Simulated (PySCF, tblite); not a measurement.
# C₆H₁₂B₂FN: geometry, infrared bands and NMR shifts, part 2 of 2

tblite 0.8.0 and PySCF 2.14.0. Atoms count from 0. The steps go on from the part before.

**4. Shielding tensors: PBE0/pcSseg-1**

What the job is given:

```
{"job": {"kind": "nmr", "xc": "PBE0", "basis": "pcSseg-1"}, "charge": 0, "multiplicity": 1}
B     -0.801896     2.633270     1.164788
N     -1.228664     1.633228     0.273013
B     -0.701820     0.344889    -0.011536
C     -1.359637    -0.491133    -1.157722
C     -2.651354    -0.475845    -1.471435
C      0.562065    -0.205204     0.779492
C      0.925729    -1.701020     0.620103
C      2.061759    -1.308549    -0.324238
F      3.286251    -1.868424    -0.031405
C      1.906649     0.156261     0.084475
H      0.129591     2.452566     1.846007
H     -1.392038     3.645570     1.204641
H     -2.031351     1.877633    -0.293578
H     -0.723289    -1.154667    -1.734088
H     -3.361644     0.130198    -0.929003
H     -3.071192    -1.082593    -2.258981
H      0.542128     0.108691     1.822645
H      1.314800    -2.141434     1.535852
H      0.161450    -2.354634     0.206242
H      1.881564    -1.514364    -1.383086
H      2.680533     0.458320     0.786251
H      1.859955     0.876624    -0.729286
```

Method: GIAO PBE0/pcSseg-1 NMR shielding, non-relativistic, gas phase.

The program printed:

```text
coarse grid: 18280 points
cycle   1  E = -439.4607048220  dE =  1.188e+00  |g| = 6.195e-01  |ddm| = 4.136e+00
cycle   2  E = -439.4344009475  dE =  2.630e-02  |g| = 7.674e-01  |ddm| = 1.026e+00
cycle   3  E = -439.5430255984  dE = -1.086e-01  |g| = 8.629e-02  |ddm| = 5.644e-01
cycle   4  E = -439.5443396707  dE = -1.314e-03  |g| = 3.896e-02  |ddm| = 8.275e-02
cycle   5  E = -439.5446843113  dE = -3.446e-04  |g| = 1.030e-02  |ddm| = 3.326e-02
cycle   6  E = -439.5447074043  dE = -2.309e-05  |g| = 4.166e-03  |ddm| = 1.085e-02
cycle   7  E = -439.5447113880  dE = -3.984e-06  |g| = 8.953e-04  |ddm| = 3.822e-03
final grid: 176728 points
cycle   8  E = -439.6078057453  dE = -7.087e-05  |g| = 1.148e-02  |ddm| = 4.488e-02
cycle   9  E = -439.6077862996  dE =  1.945e-05  |g| = 1.527e-02  |ddm| = 2.116e-02
cycle  10  E = -439.6078370098  dE = -5.071e-05  |g| = 1.724e-03  |ddm| = 1.187e-02
cycle  11  E = -439.6078375717  dE = -5.618e-07  |g| = 3.866e-04  |ddm| = 1.436e-03
cycle  12  E = -439.6078375993  dE = -2.766e-08  |g| = 1.650e-04  |ddm| = 3.847e-04
cycle  13  E = -439.6078376059  dE = -6.580e-09  |g| = 4.600e-05  |ddm| = 1.564e-04
cycle  14  E = -439.6078376064  dE = -4.844e-10  |g| = 8.878e-06  |ddm| = 4.221e-05
converged SCF energy = -439.6078376064

GIAO shielding tensors (ppm)
atom      isotropic    diamagn.    paramagn.     s11        s22        s33       span
  0 B       53.118     195.798    -142.680     10.446     25.211    123.696    113.251
  1 N       88.614     321.753    -233.139    -64.939     93.943    236.838    301.777
  2 B       50.632     191.783    -141.151      0.944     41.811    109.141    108.197
  3 C       36.947     261.419    -224.472    -89.678     26.377    174.141    263.819
  4 C       48.084     254.137    -206.053    -75.504     50.320    169.438    244.942
  5 C      173.667     251.502     -77.835    161.841    173.673    185.488     23.647
  6 C      152.921     250.455     -97.535    136.492    146.121    176.150     39.658
  7 C       97.863     253.771    -155.908     61.145     80.031    152.413     91.268
  8 F      348.951     467.186    -118.235    298.866    363.996    383.989     85.123
  9 C      151.503     250.714     -99.211    126.465    145.455    182.590     56.125
 10 H       26.167      32.090      -5.923     23.010     25.612     29.878      6.868
 11 H       26.265      29.247      -2.982     25.002     26.403     27.391      2.388
 12 H       24.428      31.996      -7.568     20.127     26.390     26.766      6.639
 13 H       24.633      34.124      -9.491     19.764     24.026     30.108     10.344
 14 H       25.414      31.802      -6.389     21.600     25.191     29.450      7.850
 15 H       25.351      28.971      -3.621     22.369     24.622     29.061      6.693
 16 H       29.285      34.043      -4.758     24.363     28.589     34.903     10.540
 17 H       29.144      30.344      -1.200     26.467     27.098     33.865      7.398
 18 H       29.151      31.775      -2.624     25.414     28.338     33.701      8.287
 19 H       26.420      31.848      -5.428     21.987     27.636     29.637      7.651
 20 H       28.847      30.711      -1.864     25.656     27.545     33.340      7.684
 21 H       29.537      31.829      -2.292     25.998     28.461     34.152      8.155
```

It took 2.9 min on 1 thread of Intel Xeon at 2.50GHz, shared host; peak memory 1.1 GiB.

The references, computed at this level on geometries of the same kind, shield at (ppm): ¹H TMS 31.72, ¹³C TMS 186.9, ¹⁹F CFCl3 170.9, ¹⁵N NH3 267.7, ¹¹B BF3·OEt2 100.1. Their shielding less the atom's gives the shift. The references are single molecules in the gas phase, so shifts against H2O, NH3, PH3, H3PO4 or CFCl3 are not on the usual liquid scales and can be off by tens of ppm. Atoms listed in one row are averaged.

```tsv
atoms	environment	σ (ppm)	δ (ppm)	δ scaled to CDCl3
C3	alkene CH	36.9	150.0	144.5
C4	terminal =CH2 carbon	48.1	138.8	133.6
C7	sp3 CH bonded to F	97.9	89.1	85.0
C6, C9	sp3 CH2 in a ring	152.2	34.7	32.0
C5	sp3 CH bonded to B	173.7	13.3	11.0
H12	hydrogen on a nitrogen bonded to 2 B	24.43	7.29	–
H13	hydrogen on an alkene CH	24.63	7.08	6.78
H15	hydrogen on a terminal =CH2 carbon	25.35	6.37	6.11
H14	hydrogen on a terminal =CH2 carbon	25.41	6.30	6.05
H10, H11	hydrogen on a boron bonded to N	26.22	5.50	–
H19	hydrogen on an sp3 CH bonded to F	26.42	5.30	5.10
H17, H20	hydrogen on an sp3 CH2 in a ring	29.00	2.72	2.67
H16	hydrogen on an sp3 CH bonded to B	29.28	2.43	2.40
H18, H21	hydrogen on an sp3 CH2 in a ring	29.34	2.37	2.34
B2	boron bonded to 2 C, N	50.6	49.4	–
B0	boron bonded to N, 2 H	53.1	47.0	–
N1	nitrogen bonded to 2 B, H	88.6	179.1	–
F8	fluorine on an sp3 carbon	349.0	-178.0	–
```

The scaled column applies a straight-line fit of computed shieldings to shifts measured in CDCl3, and one for carbons that bear F (root-mean-square error 0.16 ppm for H, 1.9 ppm for C).

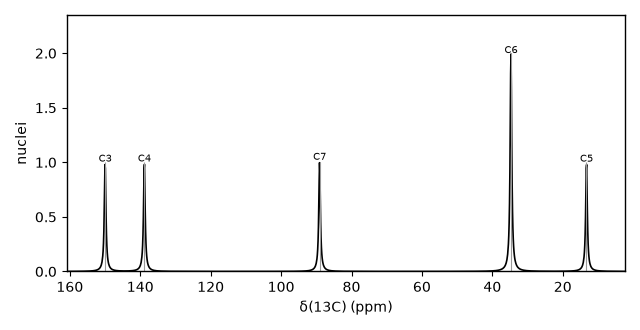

¹³C lines at the computed shifts, without couplings. Lines are broadened to a width of 0.55 ppm (Lorentzian).

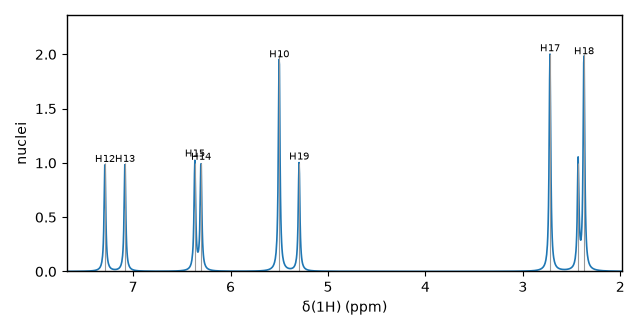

¹H lines at the computed shifts, without couplings. Lines are broadened to a width of 0.02 ppm (Lorentzian).

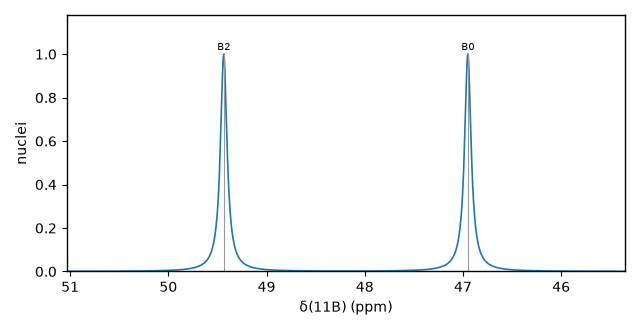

¹¹B lines at the computed shifts, without couplings. Lines are broadened to a width of 0.08 ppm (Lorentzian).

Charges from the same density, by scheme (e):

```tsv
atoms	Mulliken	IAO	Hirshfeld	ESP fit
B0	0.14	0.04	0.14	0.25
N1	-0.50	-0.41	-0.20	-0.39
B2	0.68	0.30	0.20	0.18
C3	-0.43	-0.27	-0.11	-0.24
C4	-0.16	-0.27	-0.08	-0.36
C5	-0.53	-0.25	-0.10	0.31
C6, C9	-0.15	-0.28	-0.08	-0.50
C7	0.16	0.19	0.06	0.52
F8	-0.34	-0.33	-0.13	-0.31
```

ESP fit charges:

B0 0.25; N1 -0.39; B2 0.18; C3 -0.24; C4 -0.36; C5 0.31; C6 -0.53; C7 0.52; F8 -0.31; C9 -0.47; H10 -0.11; H11 -0.11; H12 0.26; H13 0.16; H14 0.17; H15 0.17; H16 -0.01; H17 0.16; H18 0.11; H19 -0.01; H20 0.15; H21 0.12

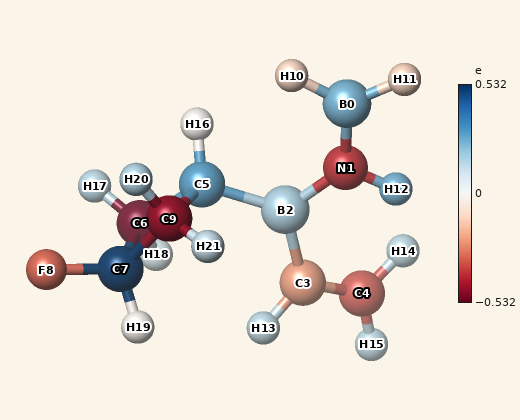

ESP fit charges, as colours on the atoms.

Mayer bond orders: B0–N1 1.26, N1–B2 1.16, B2–C3 0.93, C3–C4 1.99, B2–C5 0.91, C5–C6 1.04, C6–C7 1.03, C7–F8 0.87, C7–C9 1.03, C9–C5 1.01.

Ring of atoms C5, C6, C7, C9: NICS(0) -1.1, NICS(1) -0.7, NICS(1)zz 2.2 ppm (means of both faces; NICS(1) differs between them: -1.9 and 0.5).

The two faces differ (NICS(1)zz 4.8 and -0.4 ppm).

The fields below are evaluated on a grid from the run's orbitals.

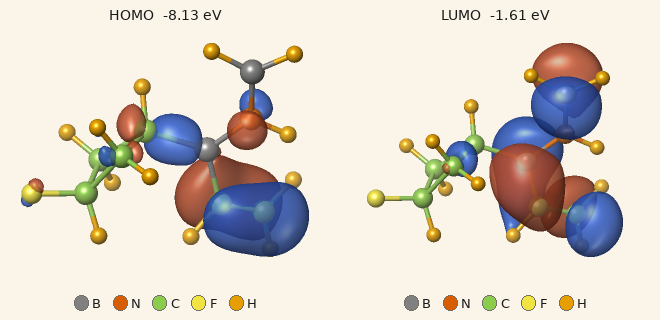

PBE0/pcSseg-1 orbitals near the gap, drawn at the value that encloses 70 % of each; the two colours are the two signs.

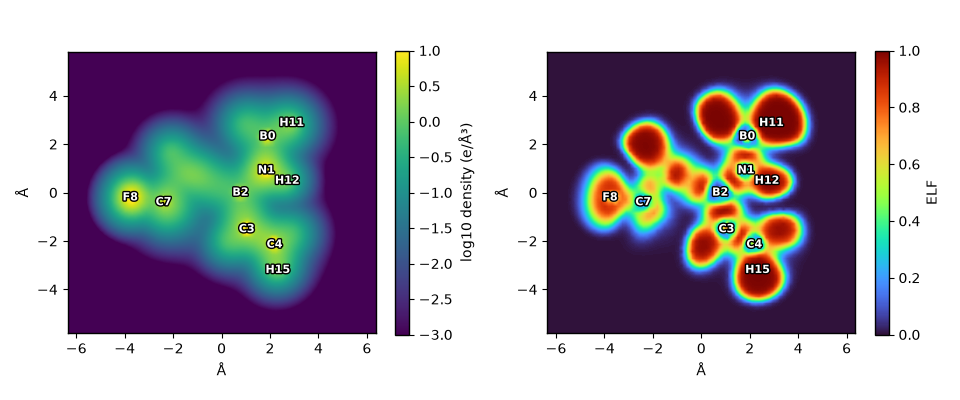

Density (left) and ELF (right) in a plane through or near 10 of the atoms.

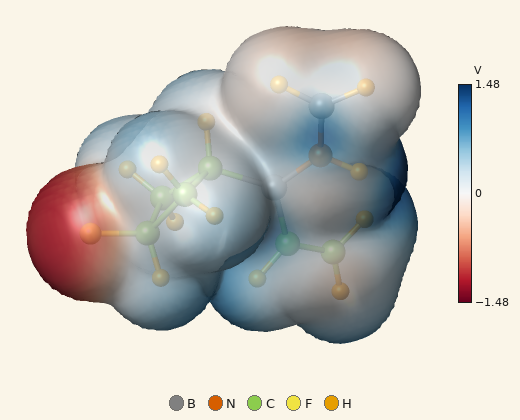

The potential that a unit positive charge feels on the 0.002 e/bohr³ surface, from -1.17 V near F8 to 1.48 V near H12.

**5. Summary of results**

What follows sums up all 2 parts.

| quantity | value |
| --- | --- |
| strongest single infrared mode (GFN2-xTB) | 1401 cm⁻¹, 561 km/mol |
| zero-point energy (GFN2-xTB) | 110.1 kcal/mol |
| ¹³C shifts against TMS (PBE0/pcSseg-1, means over atoms taken as alike) | 150.0, 138.8, 89.1, 34.7, 13.3 ppm |
| ¹H shifts against TMS (PBE0/pcSseg-1, means over atoms taken as alike) | 7.29, 7.08, 6.37, 6.30, 5.50, 5.30, 2.72, 2.43, 2.37 ppm |
| ¹¹B shifts against BF3·OEt2 (PBE0/pcSseg-1) | 49.4, 47.0 ppm |
| ¹⁵N shifts against NH3 (PBE0/pcSseg-1) | 179.1 ppm |
| ¹⁹F shifts against CFCl3 (PBE0/pcSseg-1) | -178.0 ppm |
| surface potential, least and greatest | -1.17 V and 1.48 V |

Over 231 steps the energy fell by 2.122 eV; of the close pairs, B0–N1 changed most, 1.514 to 1.406 Å. All 60 modes are real, so the xTB geometry is a minimum. The strongest single mode, at 1401 cm⁻¹, has its largest shares on N1, H12, B0 and B2 (the list is cut at 4 atoms). GFN2-xTB is a fitted tight-binding method: band positions and strengths are rough. Its intensities can rank the bands wrongly. C3 (alkene CH) lies farthest downfield among carbon, at 150.0 ppm; an sp2 carbon of a C=C bond. At PBE0/pcSseg-1: The widest tensor belongs to N1: span 302 ppm, with a paramagnetic part of -233 ppm. By nearest atom (PBE0/pcSseg-1), the HOMO sits on C3, C4 about 32 % each and the LUMO on B2 27 %; B0 18 %.
